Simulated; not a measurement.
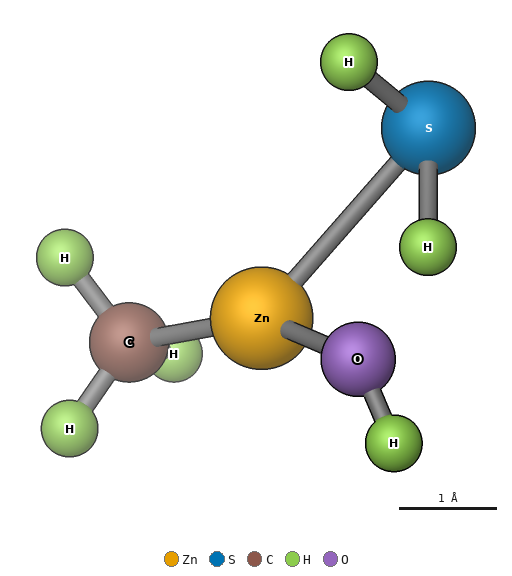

Fig. 1: The input geometry (ball-and-stick view, seen at a tilt). Sticks mark near contacts. Bond lengths as drawn: C–H 1.10 Å, C–Zn 1.95 Å, H–O 0.97 Å, H–S 1.35 to 1.52 Å, O–Zn 1.90 Å and S–Zn 2.64 Å.

**Molecular dynamics, with input and output: CH6OSZn (part 1 of 5)**

System: CH6OSZn.
Method: RKS B3LYP-D4/def2-SVP.

It belongs to a series of runs on one base structure; here: dynamics from the highest image of the converged band.

The input
```yaml
crystal:
  periodic: [false, false, false]
  atoms:
    - { symbol: Zn, position_ang: [-0.148025, -0.204388, 0.030837] }
    - { symbol: S, position_ang: [0.128664, 2.134315, -1.160756] }
    - { symbol: C, position_ang: [0.43459, -0.799044, 1.79695] }
    - { symbol: H, position_ang: [-0.638919, 0.992437, -1.801187] }
    - { symbol: O, position_ang: [-0.938174, -0.374878, -1.686837] }
    - { symbol: H, position_ang: [1.287716, 1.780367, -1.763852] }
    - { symbol: H, position_ang: [1.514478, -0.621277, 1.923397] }
    - { symbol: H, position_ang: [-0.092708, -0.238781, 2.585702] }
    - { symbol: H, position_ang: [0.240744, -1.872749, 1.947617] }
    - { symbol: H, position_ang: [-1.788367, -0.796102, -1.871972] }
basis:
  gaussian: { orbitals: def2-SVP }
hamiltonian:
  xc: b3lyp
  dispersion: d4
md:
  timestep: 0.5
  n_steps: 200
  ensemble: nve
  temperature: 100.0
  initial_velocities: maxwell_boltzmann
  seed: 5582
```

Machine: 2 threads of Intel Xeon (Granite Rapids), 16 GiB of memory available, shared host.

Launched with:
```bash
dft run input.yaml --threads 2 --pin off --max-ram 3072MiB --backend cpu --events-out ev --progress --plain --runs-dir out
```

What the program printed
```
Engine: dft, x86_64-unknown-linux-gnu
Functional definition: B3LYP
  parameter a0 = 0.2
  parameter ax = 0.72
  parameter ac = 0.81
  exchange = (1 - a0 - ax)*slater_x + ax*b88_x + a0*exact_x
  correlation = (1 - ac)*vwn_rpa_c + ac*lyp_c
1126 factors; integrals over basis functions are off by at most 3.8e-4 eV
mean field evaluation 1: about -62415.0018 eV, gradient 7.7e1 eV
mean field evaluation 2: about -62394.0569 eV, gradient 1.3e2 eV
mean field evaluation 4: about -62426.4759 eV, gradient 7.9e0 eV
mean field evaluation 8: about -62426.6687 eV, gradient 3.7e-1 eV
mean field evaluation 16: about -62426.6691 eV, gradient 1.5e-5 eV
mean field -62426.66905667 eV, -2294.1377735167 hartree, gradient 1.5e-5 eV, S^2 0.000000; 0 other end points of the search recorded, 0 dependent functions left out
the calculation of the forces begins
reference -62426.66931092 eV, -2294.1377828601 hartree; 33, 33 occupied and 74, 74 virtual orbitals, 1126 factors
md step     0: t =     0.00 fs  T =   100.0 K  F+E_penalty+E_count = -62426.95001401 eV  E_kin = 0.103408 eV  conserved = -62426.84660601 eV  (28 SCF iters)
these checks for a lower state are left out or cut short: starts, cluster_reference, orbital_swaps, neighbouring_geometries, increment
1126 factors; integrals over basis functions are off by at most 3.7e-4 eV
mean field -62426.66375418 eV, -2294.1375786538 hartree, gradient 1.2e-5 eV, S^2 0.000000; 0 other end points of the search recorded, 0 dependent functions left out
the calculation of the forces begins
reference -62426.66400787 eV, -2294.1375879765 hartree; 33, 33 occupied and 74, 74 virtual orbitals, 1126 factors
md step     1: t =     0.50 fs  T =    95.0 K  F+E_penalty+E_count = -62426.94468863 eV  E_kin = 0.098190 eV  conserved = -62426.84649830 eV  (32 SCF iters, 3 dispersion substeps)
[... from here on the SCF iterations and repeated set-up lines of each step are left out, up to the last step ...]
md step     2: t =     1.00 fs  T =    81.9 K  F+E_penalty+E_count = -62426.93078427 eV  E_kin = 0.084687 eV  conserved = -62426.84609711 eV  (32 SCF iters, 3 dispersion substeps)
md step     3: t =     1.50 fs  T =    66.8 K  F+E_penalty+E_count = -62426.91464646 eV  E_kin = 0.069048 eV  conserved = -62426.84559825 eV  (32 SCF iters, 3 dispersion substeps)
md step     4: t =     2.00 fs  T =    56.7 K  F+E_penalty+E_count = -62426.90396590 eV  E_kin = 0.058661 eV  conserved = -62426.84530483 eV  (25 SCF iters, 3 dispersion substeps)
md step     5: t =     2.50 fs  T =    55.9 K  F+E_penalty+E_count = -62426.90323680 eV  E_kin = 0.057839 eV  conserved = -62426.84539789 eV  (24 SCF iters, 3 dispersion substeps)
md step     6: t =     3.00 fs  T =    63.1 K  F+E_penalty+E_count = -62426.91108074 eV  E_kin = 0.065298 eV  conserved = -62426.84578272 eV  (25 SCF iters, 3 dispersion substeps)
md step     7: t =     3.50 fs  T =    72.9 K  F+E_penalty+E_count = -62426.92161360 eV  E_kin = 0.075426 eV  conserved = -62426.84618726 eV  (32 SCF iters, 3 dispersion substeps)
md step     8: t =     4.00 fs  T =    79.4 K  F+E_penalty+E_count = -62426.92848047 eV  E_kin = 0.082091 eV  conserved = -62426.84638994 eV  (32 SCF iters, 3 dispersion substeps)
md step     9: t =     4.50 fs  T =    79.2 K  F+E_penalty+E_count = -62426.92828296 eV  E_kin = 0.081943 eV  conserved = -62426.84634003 eV  (32 SCF iters, 3 dispersion substeps)
md step    10: t =     5.00 fs  T =    72.9 K  F+E_penalty+E_count = -62426.92151980 eV  E_kin = 0.075401 eV  conserved = -62426.84611914 eV  (32 SCF iters, 3 dispersion substeps)
md step    11: t =     5.50 fs  T =    63.4 K  F+E_penalty+E_count = -62426.91145651 eV  E_kin = 0.065608 eV  conserved = -62426.84584863 eV  (32 SCF iters, 3 dispersion substeps)
md step    12: t =     6.00 fs  T =    54.8 K  F+E_penalty+E_count = -62426.90225957 eV  E_kin = 0.056630 eV  conserved = -62426.84562969 eV  (25 SCF iters, 3 dispersion substeps)
md step    13: t =     6.50 fs  T =    50.1 K  F+E_penalty+E_count = -62426.89735837 eV  E_kin = 0.051832 eV  conserved = -62426.84552654 eV  (25 SCF iters, 3 dispersion substeps)
md step    14: t =     7.00 fs  T =    51.1 K  F+E_penalty+E_count = -62426.89837535 eV  E_kin = 0.052808 eV  conserved = -62426.84556696 eV  (25 SCF iters, 3 dispersion substeps)
md step    15: t =     7.50 fs  T =    57.0 K  F+E_penalty+E_count = -62426.90466523 eV  E_kin = 0.058923 eV  conserved = -62426.84574176 eV  (32 SCF iters, 3 dispersion substeps)
md step    16: t =     8.00 fs  T =    65.3 K  F+E_penalty+E_count = -62426.91350107 eV  E_kin = 0.067507 eV  conserved = -62426.84599374 eV  (32 SCF iters, 3 dispersion substeps)
md step    17: t =     8.50 fs  T =    72.4 K  F+E_penalty+E_count = -62426.92103184 eV  E_kin = 0.074817 eV  conserved = -62426.84621495 eV  (32 SCF iters, 3 dispersion substeps)
md step    18: t =     9.00 fs  T =    75.2 K  F+E_penalty+E_count = -62426.92400400 eV  E_kin = 0.077730 eV  conserved = -62426.84627435 eV  (29 SCF iters, 3 dispersion substeps)
md step    19: t =     9.50 fs  T =    73.2 K  F+E_penalty+E_count = -62426.92174439 eV  E_kin = 0.075649 eV  conserved = -62426.84609575 eV  (31 SCF iters, 3 dispersion substeps)
md step    20: t =    10.00 fs  T =    69.1 K  F+E_penalty+E_count = -62426.91719618 eV  E_kin = 0.071445 eV  conserved = -62426.84575138 eV  (32 SCF iters, 3 dispersion substeps)
md step    21: t =    10.50 fs  T =    67.9 K  F+E_penalty+E_count = -62426.91569629 eV  E_kin = 0.070232 eV  conserved = -62426.84546421 eV  (32 SCF iters, 3 dispersion substeps)
md step    22: t =    11.00 fs  T =    73.6 K  F+E_penalty+E_count = -62426.92160094 eV  E_kin = 0.076151 eV  conserved = -62426.84545010 eV  (32 SCF iters, 3 dispersion substeps)
md step    23: t =    11.50 fs  T =    86.5 K  F+E_penalty+E_count = -62426.93512440 eV  E_kin = 0.089406 eV  conserved = -62426.84571801 eV  (32 SCF iters, 3 dispersion substeps)
md step    24: t =    12.00 fs  T =   102.6 K  F+E_penalty+E_count = -62426.95220327 eV  E_kin = 0.106141 eV  conserved = -62426.84606205 eV  (32 SCF iters, 3 dispersion substeps)
md step    25: t =    12.50 fs  T =   117.3 K  F+E_penalty+E_count = -62426.96753282 eV  E_kin = 0.121286 eV  conserved = -62426.84624725 eV  (32 SCF iters, 3 dispersion substeps)
md step    26: t =    13.00 fs  T =   127.6 K  F+E_penalty+E_count = -62426.97810132 eV  E_kin = 0.131915 eV  conserved = -62426.84618632 eV  (32 SCF iters, 3 dispersion substeps)
md step    27: t =    13.50 fs  T =   134.1 K  F+E_penalty+E_count = -62426.98464480 eV  E_kin = 0.138694 eV  conserved = -62426.84595085 eV  (32 SCF iters, 3 dispersion substeps)
md step    28: t =    14.00 fs  T =   140.2 K  F+E_penalty+E_count = -62426.99069669 eV  E_kin = 0.145015 eV  conserved = -62426.84568192 eV  (32 SCF iters, 3 dispersion substeps)
md step    29: t =    14.50 fs  T =   149.9 K  F+E_penalty+E_count = -62427.00047838 eV  E_kin = 0.154971 eV  conserved = -62426.84550713 eV  (31 SCF iters, 3 dispersion substeps)
md step    30: t =    15.00 fs  T =   165.7 K  F+E_penalty+E_count = -62427.01690021 eV  E_kin = 0.171392 eV  conserved = -62426.84550864 eV  (31 SCF iters, 3 dispersion substeps)
md step    31: t =    15.50 fs  T =   188.1 K  F+E_penalty+E_count = -62427.04024614 eV  E_kin = 0.194523 eV  conserved = -62426.84572269 eV  (31 SCF iters, 3 dispersion substeps)
md step    32: t =    16.00 fs  T =   214.2 K  F+E_penalty+E_count = -62427.06761199 eV  E_kin = 0.221469 eV  conserved = -62426.84614275 eV  (31 SCF iters, 3 dispersion substeps)
md step    33: t =    16.50 fs  T =   238.3 K  F+E_penalty+E_count = -62427.09309184 eV  E_kin = 0.246388 eV  conserved = -62426.84670396 eV  (31 SCF iters, 3 dispersion substeps)
md step    34: t =    17.00 fs  T =   253.1 K  F+E_penalty+E_count = -62427.10892838 eV  E_kin = 0.261678 eV  conserved = -62426.84725083 eV  (30 SCF iters, 3 dispersion substeps)
md step    35: t =    17.50 fs  T =   251.9 K  F+E_penalty+E_count = -62427.10801518 eV  E_kin = 0.260486 eV  conserved = -62426.84752917 eV  (31 SCF iters, 3 dispersion substeps)
md step    36: t =    18.00 fs  T =   232.6 K  F+E_penalty+E_count = -62427.08774106 eV  E_kin = 0.240475 eV  conserved = -62426.84726566 eV  (31 SCF iters, 3 dispersion substeps)
md step    37: t =    18.50 fs  T =   200.6 K  F+E_penalty+E_count = -62427.05379383 eV  E_kin = 0.207405 eV  conserved = -62426.84638892 eV  (27 SCF iters, 3 dispersion substeps)
md step    38: t =    19.00 fs  T =   169.6 K  F+E_penalty+E_count = -62427.02066600 eV  E_kin = 0.175398 eV  conserved = -62426.84526766 eV  (31 SCF iters, 3 dispersion substeps)
md step    39: t =    19.50 fs  T =   155.8 K  F+E_penalty+E_count = -62427.00576040 eV  E_kin = 0.161138 eV  conserved = -62426.84462213 eV  (30 SCF iters, 3 dispersion substeps)
md step    40: t =    20.00 fs  T =   168.1 K  F+E_penalty+E_count = -62427.01880322 eV  E_kin = 0.173835 eV  conserved = -62426.84496786 eV  (30 SCF iters, 3 dispersion substeps)
md step    41: t =    20.50 fs  T =   201.6 K  F+E_penalty+E_count = -62427.05453279 eV  E_kin = 0.208428 eV  conserved = -62426.84610462 eV  (31 SCF iters, 3 dispersion substeps)
md step    42: t =    21.00 fs  T =   240.2 K  F+E_penalty+E_count = -62427.09564580 eV  E_kin = 0.248353 eV  conserved = -62426.84729289 eV  (30 SCF iters, 3 dispersion substeps)
md step    43: t =    21.50 fs  T =   266.6 K  F+E_penalty+E_count = -62427.12356266 eV  E_kin = 0.275663 eV  conserved = -62426.84789929 eV  (31 SCF iters, 3 dispersion substeps)
md step    44: t =    22.00 fs  T =   271.0 K  F+E_penalty+E_count = -62427.12801943 eV  E_kin = 0.280244 eV  conserved = -62426.84777547 eV  (31 SCF iters, 3 dispersion substeps)
md step    45: t =    22.50 fs  T =   254.0 K  F+E_penalty+E_count = -62427.10977803 eV  E_kin = 0.262622 eV  conserved = -62426.84715631 eV  (31 SCF iters, 3 dispersion substeps)
md step    46: t =    23.00 fs  T =   223.5 K  F+E_penalty+E_count = -62427.07749799 eV  E_kin = 0.231117 eV  conserved = -62426.84638137 eV  (31 SCF iters, 3 dispersion substeps)
md step    47: t =    23.50 fs  T =   190.5 K  F+E_penalty+E_count = -62427.04267679 eV  E_kin = 0.196961 eV  conserved = -62426.84571626 eV  (32 SCF iters, 3 dispersion substeps)
md step    48: t =    24.00 fs  T =   164.5 K  F+E_penalty+E_count = -62427.01545817 eV  E_kin = 0.170153 eV  conserved = -62426.84530540 eV  (32 SCF iters, 3 dispersion substeps)
md step    49: t =    24.50 fs  T =   151.8 K  F+E_penalty+E_count = -62427.00220992 eV  E_kin = 0.157017 eV  conserved = -62426.84519271 eV  (32 SCF iters, 3 dispersion substeps)
md step    50: t =    25.00 fs  T =   154.1 K  F+E_penalty+E_count = -62427.00470849 eV  E_kin = 0.159360 eV  conserved = -62426.84534825 eV  (25 SCF iters, 3 dispersion substeps)
md step    51: t =    25.50 fs  T =   169.1 K  F+E_penalty+E_count = -62427.02055841 eV  E_kin = 0.174873 eV  conserved = -62426.84568522 eV  (32 SCF iters, 3 dispersion substeps)
md step    52: t =    26.00 fs  T =   192.0 K  F+E_penalty+E_count = -62427.04458523 eV  E_kin = 0.198517 eV  conserved = -62426.84606870 eV  (32 SCF iters, 3 dispersion substeps)
md step    53: t =    26.50 fs  T =   217.2 K  F+E_penalty+E_count = -62427.07099581 eV  E_kin = 0.224653 eV  conserved = -62426.84634233 eV  (31 SCF iters, 3 dispersion substeps)
md step    54: t =    27.00 fs  T =   241.2 K  F+E_penalty+E_count = -62427.09580207 eV  E_kin = 0.249401 eV  conserved = -62426.84640065 eV  (31 SCF iters, 3 dispersion substeps)
md step    55: t =    27.50 fs  T =   263.1 K  F+E_penalty+E_count = -62427.11835013 eV  E_kin = 0.272056 eV  conserved = -62426.84629402 eV  (27 SCF iters, 3 dispersion substeps)
md step    56: t =    28.00 fs  T =   284.5 K  F+E_penalty+E_count = -62427.14044236 eV  E_kin = 0.294179 eV  conserved = -62426.84626299 eV  (31 SCF iters, 3 dispersion substeps)
md step    57: t =    28.50 fs  T =   305.8 K  F+E_penalty+E_count = -62427.16274471 eV  E_kin = 0.316176 eV  conserved = -62426.84656912 eV  (31 SCF iters, 3 dispersion substeps)
md step    58: t =    29.00 fs  T =   322.9 K  F+E_penalty+E_count = -62427.18109567 eV  E_kin = 0.333909 eV  conserved = -62426.84718626 eV  (31 SCF iters, 3 dispersion substeps)
md step    59: t =    29.50 fs  T =   328.2 K  F+E_penalty+E_count = -62427.18708176 eV  E_kin = 0.339398 eV  conserved = -62426.84768326 eV  (31 SCF iters, 3 dispersion substeps)
md step    60: t =    30.00 fs  T =   316.0 K  F+E_penalty+E_count = -62427.17434917 eV  E_kin = 0.326820 eV  conserved = -62426.84752916 eV  (31 SCF iters, 3 dispersion substeps)
md step    61: t =    30.50 fs  T =   289.6 K  F+E_penalty+E_count = -62427.14612012 eV  E_kin = 0.299499 eV  conserved = -62426.84662153 eV  (31 SCF iters, 3 dispersion substeps)
md step    62: t =    31.00 fs  T =   261.9 K  F+E_penalty+E_count = -62427.11636907 eV  E_kin = 0.270845 eV  conserved = -62426.84552455 eV  (31 SCF iters, 3 dispersion substeps)
md step    63: t =    31.50 fs  T =   248.0 K  F+E_penalty+E_count = -62427.10152036 eV  E_kin = 0.256487 eV  conserved = -62426.84503361 eV  (32 SCF iters, 3 dispersion substeps)
md step    64: t =    32.00 fs  T =   254.9 K  F+E_penalty+E_count = -62427.10900848 eV  E_kin = 0.263597 eV  conserved = -62426.84541180 eV  (32 SCF iters, 3 dispersion substeps)
md step    65: t =    32.50 fs  T =   277.6 K  F+E_penalty+E_count = -62427.13329630 eV  E_kin = 0.287084 eV  conserved = -62426.84621196 eV  (32 SCF iters, 3 dispersion substeps)
md step    66: t =    33.00 fs  T =   304.7 K  F+E_penalty+E_count = -62427.16196872 eV  E_kin = 0.315122 eV  conserved = -62426.84684636 eV  (31 SCF iters, 3 dispersion substeps)
md step    67: t =    33.50 fs  T =   326.1 K  F+E_penalty+E_count = -62427.18430718 eV  E_kin = 0.337219 eV  conserved = -62426.84708813 eV  (31 SCF iters, 3 dispersion substeps)
md step    68: t =    34.00 fs  T =   336.6 K  F+E_penalty+E_count = -62427.19515711 eV  E_kin = 0.348120 eV  conserved = -62426.84703709 eV  (31 SCF iters, 3 dispersion substeps)
md step    69: t =    34.50 fs  T =   335.7 K  F+E_penalty+E_count = -62427.19403295 eV  E_kin = 0.347185 eV  conserved = -62426.84684811 eV  (31 SCF iters, 3 dispersion substeps)
md step    70: t =    35.00 fs  T =   325.4 K  F+E_penalty+E_count = -62427.18310058 eV  E_kin = 0.336527 eV  conserved = -62426.84657353 eV  (31 SCF iters, 3 dispersion substeps)
md step    71: t =    35.50 fs  T =   309.6 K  F+E_penalty+E_count = -62427.16636263 eV  E_kin = 0.320169 eV  conserved = -62426.84619318 eV  (31 SCF iters, 3 dispersion substeps)
md step    72: t =    36.00 fs  T =   294.0 K  F+E_penalty+E_count = -62427.14971848 eV  E_kin = 0.303980 eV  conserved = -62426.84573896 eV  (32 SCF iters, 3 dispersion substeps)
md step    73: t =    36.50 fs  T =   285.1 K  F+E_penalty+E_count = -62427.14020630 eV  E_kin = 0.294838 eV  conserved = -62426.84536785 eV  (28 SCF iters, 3 dispersion substeps)
md step    74: t =    37.00 fs  T =   288.4 K  F+E_penalty+E_count = -62427.14350926 eV  E_kin = 0.298234 eV  conserved = -62426.84527479 eV  (32 SCF iters, 3 dispersion substeps)
md step    75: t =    37.50 fs  T =   305.1 K  F+E_penalty+E_count = -62427.16104378 eV  E_kin = 0.315530 eV  conserved = -62426.84551378 eV  (32 SCF iters, 3 dispersion substeps)
md step    76: t =    38.00 fs  T =   331.9 K  F+E_penalty+E_count = -62427.18917459 eV  E_kin = 0.343242 eV  conserved = -62426.84593304 eV  (32 SCF iters, 3 dispersion substeps)
md step    77: t =    38.50 fs  T =   362.8 K  F+E_penalty+E_count = -62427.22144071 eV  E_kin = 0.375126 eV  conserved = -62426.84631442 eV  (32 SCF iters, 3 dispersion substeps)
md step    78: t =    39.00 fs  T =   391.9 K  F+E_penalty+E_count = -62427.25182555 eV  E_kin = 0.405271 eV  conserved = -62426.84655438 eV  (31 SCF iters, 3 dispersion substeps)
md step    79: t =    39.50 fs  T =   415.6 K  F+E_penalty+E_count = -62427.27645431 eV  E_kin = 0.429747 eV  conserved = -62426.84670699 eV  (31 SCF iters, 3 dispersion substeps)
md step    80: t =    40.00 fs  T =   431.4 K  F+E_penalty+E_count = -62427.29300068 eV  E_kin = 0.446114 eV  conserved = -62426.84688677 eV  (31 SCF iters, 3 dispersion substeps)
md step    81: t =    40.50 fs  T =   437.1 K  F+E_penalty+E_count = -62427.29915866 eV  E_kin = 0.452029 eV  conserved = -62426.84712958 eV  (31 SCF iters, 3 dispersion substeps)
md step    82: t =    41.00 fs  T =   430.2 K  F+E_penalty+E_count = -62427.29221251 eV  E_kin = 0.444909 eV  conserved = -62426.84730317 eV  (31 SCF iters, 3 dispersion substeps)
md step    83: t =    41.50 fs  T =   409.9 K  F+E_penalty+E_count = -62427.27098988 eV  E_kin = 0.423847 eV  conserved = -62426.84714315 eV  (31 SCF iters, 3 dispersion substeps)
md step    84: t =    42.00 fs  T =   380.1 K  F+E_penalty+E_count = -62427.23951042 eV  E_kin = 0.393025 eV  conserved = -62426.84648577 eV  (31 SCF iters, 3 dispersion substeps)
md step    85: t =    42.50 fs  T =   351.3 K  F+E_penalty+E_count = -62427.20887005 eV  E_kin = 0.363287 eV  conserved = -62426.84558351 eV  (31 SCF iters, 3 dispersion substeps)
md step    86: t =    43.00 fs  T =   336.5 K  F+E_penalty+E_count = -62427.19309812 eV  E_kin = 0.348014 eV  conserved = -62426.84508418 eV  (31 SCF iters, 3 dispersion substeps)
md step    87: t =    43.50 fs  T =   342.7 K  F+E_penalty+E_count = -62427.19977576 eV  E_kin = 0.354349 eV  conserved = -62426.84542722 eV  (31 SCF iters, 3 dispersion substeps)
md step    88: t =    44.00 fs  T =   365.2 K  F+E_penalty+E_count = -62427.22392474 eV  E_kin = 0.377618 eV  conserved = -62426.84630684 eV  (30 SCF iters, 3 dispersion substeps)
md step    89: t =    44.50 fs  T =   392.0 K  F+E_penalty+E_count = -62427.25234133 eV  E_kin = 0.405342 eV  conserved = -62426.84699885 eV  (30 SCF iters, 3 dispersion substeps)
md step    90: t =    45.00 fs  T =   412.8 K  F+E_penalty+E_count = -62427.27394647 eV  E_kin = 0.426836 eV  conserved = -62426.84711029 eV  (30 SCF iters, 3 dispersion substeps)
md step    91: t =    45.50 fs  T =   424.5 K  F+E_penalty+E_count = -62427.28578411 eV  E_kin = 0.438969 eV  conserved = -62426.84681495 eV  (31 SCF iters, 3 dispersion substeps)
md step    92: t =    46.00 fs  T =   429.8 K  F+E_penalty+E_count = -62427.29099609 eV  E_kin = 0.444497 eV  conserved = -62426.84649861 eV  (27 SCF iters, 3 dispersion substeps)
md step    93: t =    46.50 fs  T =   432.4 K  F+E_penalty+E_count = -62427.29345714 eV  E_kin = 0.447093 eV  conserved = -62426.84636447 eV  (31 SCF iters, 3 dispersion substeps)
md step    94: t =    47.00 fs  T =   433.6 K  F+E_penalty+E_count = -62427.29473970 eV  E_kin = 0.448386 eV  conserved = -62426.84635387 eV  (31 SCF iters, 3 dispersion substeps)
md step    95: t =    47.50 fs  T =   433.7 K  F+E_penalty+E_count = -62427.29479813 eV  E_kin = 0.448486 eV  conserved = -62426.84631225 eV  (31 SCF iters, 3 dispersion substeps)
md step    96: t =    48.00 fs  T =   433.2 K  F+E_penalty+E_count = -62427.29415046 eV  E_kin = 0.447993 eV  conserved = -62426.84615739 eV  (32 SCF iters, 3 dispersion substeps)
md step    97: t =    48.50 fs  T =   434.4 K  F+E_penalty+E_count = -62427.29509463 eV  E_kin = 0.449172 eV  conserved = -62426.84592298 eV  (32 SCF iters, 3 dispersion substeps)
md step    98: t =    49.00 fs  T =   440.5 K  F+E_penalty+E_count = -62427.30120784 eV  E_kin = 0.455494 eV  conserved = -62426.84571350 eV  (32 SCF iters, 3 dispersion substeps)
md step    99: t =    49.50 fs  T =   454.6 K  F+E_penalty+E_count = -62427.31572582 eV  E_kin = 0.470076 eV  conserved = -62426.84564971 eV  (32 SCF iters, 3 dispersion substeps)
md step   100: t =    50.00 fs  T =   477.6 K  F+E_penalty+E_count = -62427.33965690 eV  E_kin = 0.493826 eV  conserved = -62426.84583055 eV  (31 SCF iters, 3 dispersion substeps)
md step   101: t =    50.50 fs  T =   506.7 K  F+E_penalty+E_count = -62427.37026748 eV  E_kin = 0.523965 eV  conserved = -62426.84630240 eV  (31 SCF iters, 3 dispersion substeps)
```

The B3LYP-D4/def2-SVP dynamics run behind this (10 atoms in its input) took 6.1 min (wall time) on 2 threads of Intel Xeon 6975P-C (Granite Rapids). The machine was shared, so the time is rough. The program was a development build.
